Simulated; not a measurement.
**1T-HgI2 monolayer in a perpendicular field**

What dipole does a perpendicular field induce in the 1T-HgI2 monolayer, and does the gap follow? A positive field points along +c.

Program: an electronic-structure code. Level of theory: plane-wave DFT, PBE-D3(BJ), built-in PAW. Results are calculated unless marked as measured.

### 1. Set-up

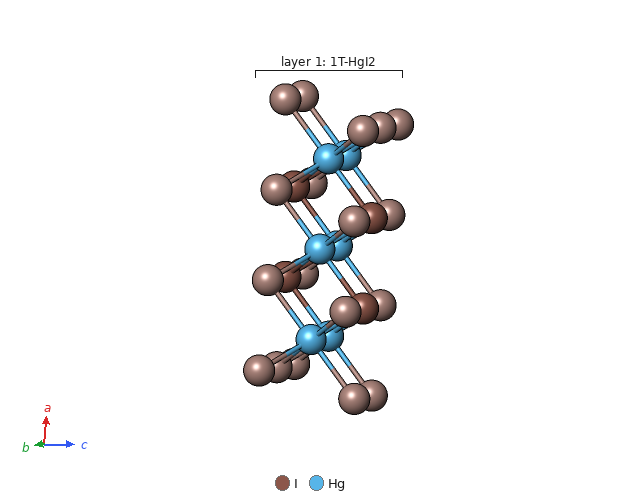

Start, viewed from the side, with the c axis across the page; iodine brown, mercury blue. 2×1×1 cells are drawn. Some periodic images of atoms are drawn too.

The cell holds 3 atoms: 2 I and 1 Hg. Its edges and angles: a = 3.708 Å, b = 3.708 Å, c = 37.371 Å, α = 90.0°, β = 90.0°, γ = 120.0°. Vacuum lies along c.

### 2. Relaxation

The starting cell is a guess, so the in-plane lattice and the atoms are relaxed first, with the slab cut off from its images along the normal.

Input file input.yaml:

```yaml
crystal:
  lattice:
    - [3.707964, 0.0, 0.0]
    - [-1.853982, 3.2111910203, 0.0]
    - [0.0, 0.0, 37.3710547087]
  atoms:
    - { symbol: I, position: [0.6666666667, 0.3333333333, 0.4575733849] }
    - { symbol: Hg, position: [0.0, 0.0, 0.5] }
    - { symbol: I, position: [0.3333333333, 0.6666666667, 0.5424266151] }
  periodic: [true, true, false]
kpoints:
  mp_grid: { grid: [12, 12, 1] }
hamiltonian:
  xc: pbe
  dispersion: d3bj
scf:
  occupations: { method: fermi_dirac, width: 0.05 }
  convergence: { dr2_threshold: 1.0e-09 }
relax:
  f_tol: 0.004
  max_steps: 90
  cell: {}
output:
  write_potential: true
  write_density: true
  volumetric_format: npy
```

On the command line:

```bash
> dft run input.yaml --threads 2 --pin off --max-ram 3072MiB --backend cpu --events-out ev --progress --plain --runs-dir out
```

Numbers of over 12 decimals in the logs are rounded to 6 here.

The log of the run:

```text
Warning: relax.cell: scf.convergence.dr2_threshold = 1e-9 eV is looser than the 1.72933904621e-10 eV advised for a relaxation that steers and ends on the stress (1e-10 eV for each atom of the cell: 3, times the square of relax.cell.stress_2d_tol = 0.05 N/m over 13.2 Å (the atoms' height at the walk's start and 5 Å past either face), 3.796e-2 GPa, over a crystal's default 0.05). What an SCF threshold leaves in a stress goes as its square root, and in the free energy as the threshold itself, and one threshold admits the most on a small cell: [figures from the program's tests cut] Set scf.convergence.dr2_threshold to 1.72933904621e-10 eV or tighter. [rest of the remark cut]
Engine: dft, x86_64-unknown-linux-gnu
Pseudopotentials: kind: paw
Pseudopotential: I, paw, valence charge 17, recommended cutoff 420 eV (normal), I.paw
Pseudopotential: Hg, paw, valence charge 20, recommended cutoff 420 eV (normal), Hg.paw
Functional definition: PBE
  parameter kappa = 0.804
  parameter beta = 0.066725
  exchange = pbe_x(kappa = kappa, mu = beta*pi^2/3)
  correlation = pbe_c(beta = beta)
Crystal: 3 atoms, lattice volume = 444.976 Å³
Basis set: ecut = 420 eV, 8741 PW (Γ), exchange–correlation on 50×50×500 points (8 copies of the dense FFT grid, shifted against one another)
Bands: 33, of which v1, the nominal top of the filled ones, is band 27 counted from 1 (26 counted from 0)
Symmetry: 12 space group operations
Space group: P-3m1 (ITA 164), of the structure as read, at distance tolerance 7.6e-5 Å
k-points: 19 of 144
Non-local potential: I, projectors of the file, l = 0: 2, l = 1: 2, l = 2: 2, l = 3: 2
Non-local potential: Hg, projectors of the file, l = 0: 3, l = 1: 2, l = 2: 2, l = 3: 1
PAW form: soft (Blöchl's): semilocal exchange-correlation on the pseudo side does not see the compensation charge
PAW one-centre angular grid: I, 590 points (default); XC on 64 Gauss nodes
PAW one-centre angular grid: Hg, 590 points (default); XC on 64 Gauss nodes
Initial density: superposition of atomic densities (neutral atoms: chi_scale 0, normalization atom), corrected by the library's trained network
Initial wavefunctions: pseudopotential atomic-orbital guess
Functional: x = pbe(κ = 0.804, μ = 0.219515), c = pbe(β = 0.066725)
SCF iter   1: F=—  HF=-28838.127201 eV  |F-HF|=—  |Δ(HF+E_count)|=         —  Δρ=6.72e-4  dr2=1.94e-3  ethr=1.77e-3  ⟨swp⟩=20.9  Hψ=5436  notcnv=0  defer=11
preconditioner: auto → Resta (q_TF=auto, 1.920 Å⁻¹)  ε∞=1.6  [insulator: Δε(μ)=0.993 eV  Ē_g=11.780 eV  σ=0.050 eV  W_gap=1.00  n_scr=22 (ndim 8)  ℏωp=9.0 eV  f_vac=0.805  D(μ)=0.00/eV (n_scr^D=0)  ε∞_Penn≈1.6  vacuum switching on, ρ_ref=1.0e-2 e/Å³]
SCF iter   2: F=—  HF=-28838.132048 eV  |F-HF|=—  |Δ(HF+E_count)|=   4.85e-3  Δρ=3.93e-4  dr2=4.86e-4  ethr=3.59e-6  ⟨swp⟩=4.5  Hψ=2122  notcnv=0  defer=25
SCF iter   3: F=—  HF=-28838.132860 eV  |F-HF|=—  |Δ(HF+E_count)|=   8.12e-4  Δρ=1.38e-4  dr2=7.29e-5  ethr=9.00e-7  ⟨swp⟩=3.7  Hψ=1447  notcnv=0  defer=25
SCF iter   4: F=—  HF=-28838.132876 eV  |F-HF|=—  |Δ(HF+E_count)|=   1.60e-5  Δρ=4.36e-5  dr2=8.90e-6  ethr=1.35e-7  ⟨swp⟩=3.6  Hψ=1423  notcnv=0  defer=25
SCF iter   5: F=—  HF=-28838.132887 eV  |F-HF|=—  |Δ(HF+E_count)|=   1.14e-5  Δρ=2.06e-5  dr2=6.25e-6  ethr=1.65e-8  ⟨swp⟩=3.4  Hψ=1298  notcnv=0  defer=25
SCF iter   6: F=—  HF=-28838.132894 eV  |F-HF|=—  |Δ(HF+E_count)|=   7.14e-6  Δρ=5.76e-6  dr2=9.24e-8  ethr=1.16e-8  ⟨swp⟩=3.8  Hψ=1282  notcnv=0  defer=25
SCF iter   7: F=—  HF=-28838.132860 eV  |F-HF|=—  |Δ(HF+E_count)|=   3.45e-5  Δρ=9.69e-7  dr2=4.61e-9  ethr=1.71e-10  ⟨swp⟩=3.4  Hψ=1412  notcnv=0  defer=26
SCF iter   8: F=-28838.132860 eV  HF=-28838.132860 eV  |F-HF|=3.46e-9  |Δ(HF+E_count)|=   1.11e-8  Δρ=1.75e-7  dr2=1.03e-10  ethr=1.85e-12  ⟨swp⟩=13.5  Hψ=4814  notcnv=0
SCF 1 converged in 8 iterations: F = -28838.132860 eV  dr2 = 1.03e-10
  greatest PAW one-centre occupation: 1.000 electrons in one spin orbital (limit 2), on the Hg atom at site 1 (counted from 0), in its partial waves of l = 0
relax step   1: F+E_penalty+E_count = -28838.13285996 eV  Δ(F+E_penalty+E_count) = +0.000e0 eV  max|allowed force component| = 4.510e0 eV/Å  Δτ_max = 0.0000 Å  P = +21.810 N/m  Ω = 444.976 Å³  fix = [c, alpha, beta]  reactions: c +0.000 N/m  (8 SCF iters, accepted)
Crystal: 3 atoms, lattice volume = 455.783 Å³
Basis set: ecut = 420 eV, 8993 PW (Γ), exchange–correlation on 50×50×500 points (8 copies of the dense FFT grid, shifted against one another)
Initial density: handed on by an earlier stage of this run
Initial wavefunctions: those handed on with the density
iter 1 solved again at ethr=4.41e-5 eV; its pass at ethr=3.10e-3 eV (dr2=2.38e-2 eV) is discarded
SCF iter   1: F=—  HF=-28839.616234 eV  |F-HF|=—  |Δ(HF+E_count)|=         —  Δρ=3.14e-3  dr2=2.43e-2  ethr=4.41e-5  ⟨swp⟩=4.1  Hψ=5117  notcnv=0
preconditioner: auto → Resta (q_TF=auto, 1.912 Å⁻¹)  ε∞=1.6  [insulator: Δε(μ)=0.755 eV  Ē_g=11.235 eV  σ=0.050 eV  W_gap=1.00  n_scr=22 (ndim 8)  ℏωp=8.9 eV  f_vac=0.795  D(μ)=0.00/eV (n_scr^D=0)  ε∞_Penn≈1.6  vacuum switching on, ρ_ref=9.2e-3 e/Å³]
SCF iter   2: F=—  HF=-28839.611762 eV  |F-HF|=—  |Δ(HF+E_count)|=   4.47e-3  Δρ=1.51e-3  dr2=4.20e-3  ethr=4.41e-5  ⟨swp⟩=2.8  Hψ=1067  notcnv=0
SCF iter   3: F=—  HF=-28839.612060 eV  |F-HF|=—  |Δ(HF+E_count)|=   2.98e-4  Δρ=4.93e-4  dr2=1.50e-3  ethr=7.79e-6  ⟨swp⟩=2.9  Hψ=1106  notcnv=0
SCF iter   4: F=—  HF=-28839.611876 eV  |F-HF|=—  |Δ(HF+E_count)|=   1.84e-4  Δρ=1.47e-4  dr2=1.08e-4  ethr=2.78e-6  ⟨swp⟩=3.1  Hψ=1123  notcnv=0
SCF iter   5: F=—  HF=-28839.611881 eV  |F-HF|=—  |Δ(HF+E_count)|=   5.37e-6  Δρ=4.89e-5  dr2=7.24e-6  ethr=2.00e-7  ⟨swp⟩=3.1  Hψ=1067  notcnv=0
SCF iter   6: F=—  HF=-28839.611884 eV  |F-HF|=—  |Δ(HF+E_count)|=   2.72e-6  Δρ=8.52e-6  dr2=2.64e-7  ethr=1.34e-8  ⟨swp⟩=3.3  Hψ=1123  notcnv=0
SCF iter   7: F=—  HF=-28839.611846 eV  |F-HF|=—  |Δ(HF+E_count)|=   3.83e-5  Δρ=1.71e-6  dr2=9.66e-9  ethr=4.88e-10  ⟨swp⟩=3.5  Hψ=1260  notcnv=0
SCF iter   8: F=-28839.611846 eV  HF=-28839.611846 eV  |F-HF|=6.11e-10  |Δ(HF+E_count)|=   2.01e-8  Δρ=3.34e-7  dr2=4.26e-10  ethr=1.85e-12  ⟨swp⟩=13.1  Hψ=4817  notcnv=0
SCF 2 converged in 8 iterations: F = -28839.611846 eV  dr2 = 4.26e-10
relax step   2: F+E_penalty+E_count = -28839.61184572 eV  Δ(F+E_penalty+E_count) = -1.479e0 eV  max|allowed force component| = 1.827e0 eV/Å  Δτ_max = 0.1920 Å  P = +12.357 N/m  Ω = 455.783 Å³  energy of the carried Pulay correction = -4.694e-4 eV  fix = [c, alpha, beta]  reactions: c +0.000 N/m  (8 SCF iters, accepted)
Crystal: 3 atoms, lattice volume = 500.730 Å³
[...]
relax step   8: F+E_penalty+E_count = -28840.68582723 eV  Δ(F+E_penalty+E_count) = -2.365e-2 eV  max|allowed force component| = 1.433e-4 eV/Å  Δτ_max = 0.0000 Å  P = +0.479 N/m  Ω = 577.768 Å³  fix = [c, alpha, beta]  reactions: c +0.000 N/m  stress off target by 4.79e-1 N/m on what of the cell is left free  SCF on the basis re-selected at this cell (its energy is not comparable with the rows above)  (7 SCF iters)
relax step   9: F+E_penalty+E_count = -28840.69078095 eV  Δ(F+E_penalty+E_count) = -4.954e-3 eV  max|allowed force component| = 7.316e-4 eV/Å  Δτ_max = 0.0153 Å  P = +0.202 N/m  Ω = 586.971 Å³  energy of the carried Pulay correction = -2.678e-4 eV  fix = [c, alpha, beta]  reactions: c +0.000 N/m  (7 SCF iters, accepted)
relax step  10: F+E_penalty+E_count = -28840.69179094 eV  Δ(F+E_penalty+E_count) = -1.010e-3 eV  max|allowed force component| = 6.547e-3 eV/Å  Δτ_max = 0.0134 Å  P = +0.017 N/m  Ω = 594.111 Å³  energy of the carried Pulay correction = -4.787e-4 eV  fix = [c, alpha, beta]  reactions: c +0.000 N/m  (7 SCF iters, accepted)
relax step  11: F+E_penalty+E_count = -28840.69179614 eV  Δ(F+E_penalty+E_count) = -5.200e-6 eV  max|allowed force component| = 2.024e-4 eV/Å  Δτ_max = 0.0011 Å  P = +0.001 N/m  Ω = 594.271 Å³  energy of the carried Pulay correction = -4.834e-4 eV  fix = [c, alpha, beta]  reactions: c +0.000 N/m  (4 SCF iters, accepted)
iter 1 solved again at ethr=6.74e-7 eV; its pass at ethr=3.10e-3 eV (dr2=3.64e-4 eV) is discarded
SCF iter   1: F=—  HF=-28840.674871 eV  |F-HF|=—  |Δ(HF+E_count)|=         —  Δρ=2.40e-4  dr2=8.99e-6  ethr=6.74e-7  ⟨swp⟩=5.3  Hψ=6871  notcnv=0
preconditioner: auto → Resta (q_TF=auto, 1.829 Å⁻¹)  ε∞=1.6  [insulator: Δε(μ)=1.356 eV  Ē_g=10.353 eV  σ=0.050 eV  W_gap=1.00  n_scr=74 (ndim 8)  ℏωp=7.8 eV  f_vac=0.801  D(μ)=0.00/eV (n_scr^D=0)  ε∞_Penn≈1.6  vacuum switching on, ρ_ref=7.8e-3 e/Å³]
SCF iter   2: F=—  HF=-28840.686265 eV  |F-HF|=—  |Δ(HF+E_count)|=   1.14e-2  Δρ=1.20e-4  dr2=2.33e-6  ethr=1.67e-8  ⟨swp⟩=3.9  Hψ=1331  notcnv=0
SCF iter   3: F=—  HF=-28840.691397 eV  |F-HF|=—  |Δ(HF+E_count)|=   5.13e-3  Δρ=3.30e-5  dr2=6.14e-7  ethr=4.31e-9  ⟨swp⟩=3.6  Hψ=1208  notcnv=0
SCF iter   4: F=—  HF=-28840.692169 eV  |F-HF|=—  |Δ(HF+E_count)|=   7.72e-4  Δρ=6.56e-6  dr2=8.33e-8  ethr=1.14e-9  ⟨swp⟩=4.1  Hψ=1499  notcnv=0  defer=2
SCF iter   5: F=—  HF=-28840.692228 eV  |F-HF|=—  |Δ(HF+E_count)|=   5.97e-5  Δρ=1.51e-6  dr2=3.16e-9  ethr=1.54e-10  ⟨swp⟩=3.3  Hψ=1303  notcnv=0  defer=4
iter 6 met the thresholds in force, and the SCF goes on: an eigenvalue changes by 29.92 meV, over its tolerance of 1.03 meV (output.eigenvalues, Limitations)
SCF iter   6: F=-28840.692237 eV  HF=-28840.692236 eV  |F-HF|=9.29e-7  |Δ(HF+E_count)|=   7.20e-6  Δρ=3.96e-7  dr2=3.40e-10  ethr=1.85e-12  ⟨swp⟩=29.3  Hψ=5482  notcnv=0
iter 7 met the thresholds in force, and the SCF goes on: an eigenvalue changes by 9.97 meV, over its tolerance of 1.01 meV (output.eigenvalues, Limitations)
SCF iter   7: F=-28840.692237 eV  HF=-28840.692236 eV  |F-HF|=1.04e-7  |Δ(HF+E_count)|=   8.26e-7  Δρ=8.63e-8  dr2=2.38e-11  ethr=1.00e-12  ⟨swp⟩=11.7  Hψ=3995  notcnv=0
Mixer restart at iter 7: flushing history
SCF iter   8: F=-28840.692237 eV  HF=-28840.692237 eV  |F-HF|=1.46e-11  |Δ(HF+E_count)|=   1.03e-7  Δρ=2.22e-8  dr2=5.05e-12  ethr=1.00e-12  ⟨swp⟩=9.9  Hψ=3480  notcnv=0
the search or the solves at the SCF's close seem to have found levels that the self-consistency loop had missed (the run counts 1). By its estimate they hold under 1e-12 electrons; where the run keeps them, the occupations were computed again with them
SCF 12 converged in 8 iterations: F = -28840.692237 eV  dr2 = 5.05e-12
relax step  12: F+E_penalty+E_count = -28840.69223656 eV  Δ(F+E_penalty+E_count) = -4.404e-4 eV  max|allowed force component| = 1.551e-4 eV/Å  Δτ_max = 0.0000 Å  P = -0.003 N/m  Ω = 594.271 Å³  fix = [c, alpha, beta]  reactions: c -0.000 N/m  stress off target by 2.93e-3 N/m on what of the cell is left free  SCF on the basis re-selected at this cell (its energy is not comparable with the rows above)  (8 SCF iters)
basis re-selected at this cell: Δ(F+E_penalty+E_count) = -4.404e-4 eV, ΔP = -0.004 N/m vs the last step (what re-selecting the basis moved, of the pressure what is left beyond the Pulay correction that the steps carried, after the strain that the cell walked since its last selection, with what the two solves' SCF thresholds leave and, on support functions, any second-order correction that the steps lacked; it is no m [...]
WARN: The output density's exchange-correlation potential varies sharply where the density is thin. Do not read a vacuum level from v_tot or v_xc, or from such a field of the output density. On a cell that repeats whose density bears no net charge and no dipole along the vacuum's axis use v_es (v_loc + v_h of the components); under efield.dipole_correction with no amplitude use v_es + v_field, which holds any externa [...]
SCF converged after 8 iterations
an eigenvalue changed by more than its tolerance at an iteration that met the thresholds in force, so the SCF went on 2 times, its first undamped step at iteration 7: the last check found none over its tolerance
Free energy (F): -28840.692237 eV
Harris-Foulkes:  -28840.692237 eV  (|F-HF|=1.46e-11)
Internal energy: -28840.692236 eV  (E = F + TS)
E sigma→0 (E₀):  -28840.692236 eV
Entropy (-TS):   -0.000000 eV (-0.000 meV/atom)
Fermi energy:    -5.360030 eV
--- Per-component energies (eV) ---
  E_band       = -1934.580485
  E_kinetic    = 979.178070
  E_local      = -133618.225551  (includes V_loc(G=0)·N_el)
  E_nonlocal   = -108.164485
  E_hartree    = 66300.816071
  E_xc         = -474.777466
  E_vxc        = -517.060318  (∫ρ·V_xc dr)
  E_paw        = -19575.982675  (= ΣΔE_a)
  E_vpaw       = -1271.941368  (= ΣTr[D̂ρ^β])
  E_aug_tail   = 0.000927  (compensation charges beyond the density's cutoff)
  E_ewald      = 57657.209280
  E_disp       = -0.746407  (pairwise vdW)
  E_smearing   = -0.000000  (= −TS)
  E_closure    = 0.000000  (closes the sum)
  Σ components = -28840.692237   (vs F -28840.692237, Δ=0.00e0)
--- Forces (eV/Å), atoms counted from 1 ---
  atom   1  I      0.00000000    -0.00000000    -0.00015514
  atom   2  Hg     0.00000000     0.00000000     0.00000000
  atom   3  I      0.00000000     0.00000000     0.00015514
  max |Σ_I F_I| component: 6.94e-18 eV/Å
--- 2D stress c σ (N/m, compression-positive) ---
       -0.002927      -0.000000      -0.000000
       -0.000000      -0.002927       0.000000
       -0.000000       0.000000      -0.000000
  P = ½ c Tr σ = -0.0029 N/m
--- Band table (eV; the first three rows and the last of 19) ---
  k-point 0: bands = [... 23 lower, -6.6025, -6.6025, -6.0553, -6.0553, -4.2339, -1.7039, -0.4120, -0.3679, ... 2 higher]
  k-point 1: bands = [... 23 lower, -6.8628, -6.6686, -6.2819, -6.0777, -4.0622, -1.4219, -0.5238, -0.3551, ... 2 higher]
  k-point 2: bands = [... 23 lower, -7.1000, -6.8488, -6.7392, -6.1289, -3.8607, -1.0986, -0.4787, -0.1962, ... 2 higher]
  k-point 18: bands = [... 23 lower, -8.3792, -8.2418, -6.6981, -6.6981, -4.1651, -0.1992, -0.1992, 1.2730, ... 2 higher]
  the weakly bound empty levels are not read free of the cell's end (no_gap_told)
--- Relaxed structure (10 steps of the walk, 10 accepted, 2 SCFs on fresh bases) ---
  F+E_penalty+E_count = -28840.69223656 eV   max|allowed force component| = 1.551e-4 eV/Å   (the final SCF, on the basis selected at the relaxed cell)
  cell:  # Å, volume = 594.2712 Å³
    - [4.285084, 0, 0]
    - [-2.142542, 3.710992, 0]
    - [0, 0, 37.3710547087]
  atoms:
    - { symbol: I, position: [0.666667, 0.333333, 0.452889] }
    - { symbol: Hg, position: [0, 0, 0.5] }
    - { symbol: I, position: [0.333333, 0.666667, 0.547111] }
```

Elapsed: 33 s, on 2 threads of AMD EPYC 9R45, shared host; peak memory 0.96 GiB; 64 s of CPU time.

The steps of the relaxation:

| step | energy less that of the first step (eV) | largest force component (eV/Å) | volume (Å³) |
| --- | --- | --- | --- |
| 1 | 0.0000 | 4.5103 | 444.98 |
| 2 | -1.4790 | 1.8273 | 455.78 |
| 3 | -2.2198 | 0.6866 | 500.73 |
| 4 | -2.4886 | 0.1920 | 547.72 |
| 5 | -2.5289 | 0.0324 | 574.83 |
| 6 | -2.5293 | 0.0079 | 577.94 |
| 7 | -2.5293 | 0.0004 | 577.77 |
| 8* | -2.5530 | 0.0001 | 577.77 |
| 9 | -2.5579 | 0.0007 | 586.97 |
| 10 | -2.5589 | 0.0065 | 594.11 |
| 11 | -2.5589 | 0.0002 | 594.27 |
| 12* | -2.5594 | 0.0002 | 594.27 |

Relaxation steps marked * repeat the geometry before them on a plane-wave basis chosen anew for their cell, so energy and pressure can jump there.

Forces are held to the 12 operations that the run works with; a distortion that breaks them can't arise in this run.

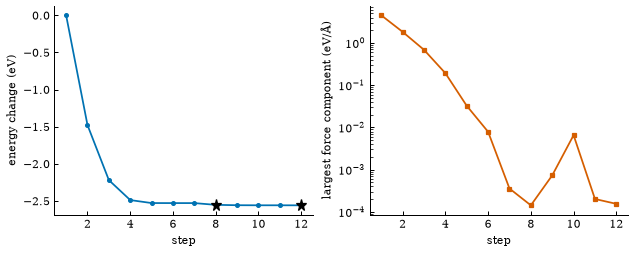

Energy and largest force along the relaxation. Stars mark steps on a basis chosen anew.

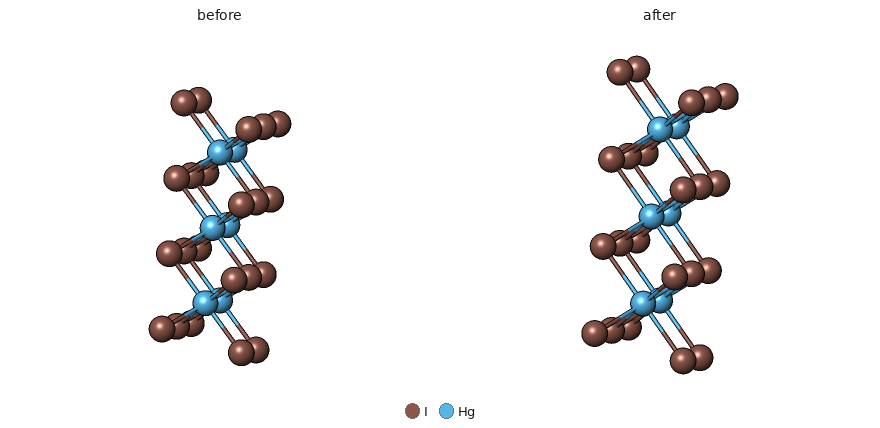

The structure before and after the relaxation, drawn at the same scale.

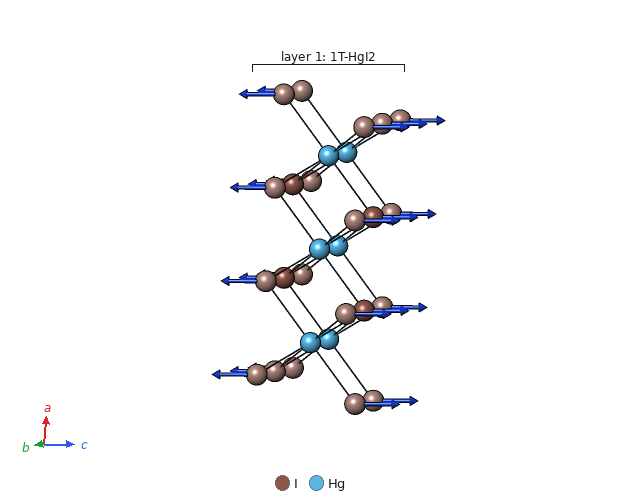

Displacements in the relaxation, exaggerated, measured against the changing cell; the longest in the cell stands for 0.18 Å. 2×1×1 cells are drawn. Some periodic images of atoms are drawn too.

| cell as run | before | after | change |
| --- | --- | --- | --- |
| a (Å) | 3.708 | 4.285 | +15.6 % |
| b (Å) | 3.708 | 4.285 | +15.6 % |

The atoms that moved most (Å, along periodic axes as changes of fractional coordinates times the final cell, across vacuum about the mean position):

| atom | dx | dy | dz | length |
| --- | --- | --- | --- | --- |
| I1 | 0.000 | 0.000 | -0.175 | 0.175 |
| I3 | 0.000 | 0.000 | 0.175 | 0.175 |

Final coordinates:

```xyz
3
Lattice="4.2851 0.0000 0.0000 -2.1425 3.7110 0.0000 0.0000 0.0000 37.3711" Properties=species:S:1:pos:R:3
I     2.1425    1.2370   16.9249
Hg    0.0000    0.0000   18.6855
I     0.0000    2.4740   20.4461
```

The lattice constant a goes from 3.708 to 4.285 Å.

(Continued in part 2 of 2.)

[Logs are printed without paths, hosts, clocks, repeated set-up lines and the standing remarks that a program may print on its own settings, such as how far it seeks lower states.]

[Hosts, paths, dates, database ids (printed as entryN), source tags and the programs' standing remarks are cut or masked in the printed files.]

[Maps of the electrostatic potential energy from the program leave out the sawtooth potential of an applied field or a dipole correction, so their vacuum need not be flat; planar profiles and work functions include it.]
